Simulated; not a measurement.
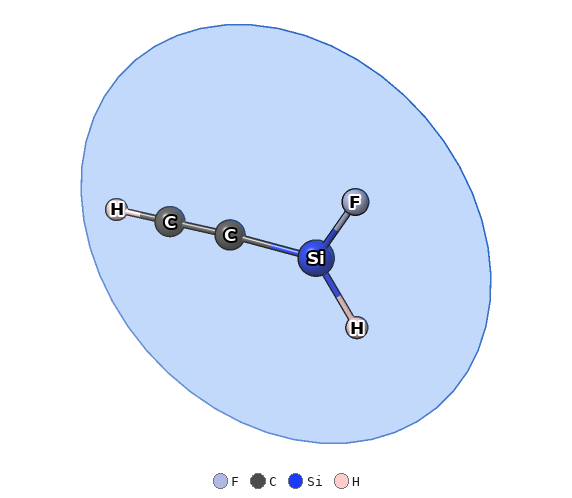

All proper rotation axes (lines) and mirror planes (discs) of the structure are drawn in. Depth is shown by fading: the farther an atom, the more it takes the colour of the background. Charge +1, singlet. Computed geometry: PBE0-D4/def2-TZVP optimisation. No frequency run is at hand to confirm it as a minimum.

> Name the symmetry elements and the point group.

It has 1 mirror plane. Point group Cs. The group has 2 operations. The geometry is achiral, and symmetry allows a dipole moment.

Run time: the PBE0-D4/def2-TZVP run behind this (6 atoms in its input) needed 34 s of wall time on 2 threads of Intel Xeon Platinum 8488C. The host was shared, so the time is rough. The program was a development build.
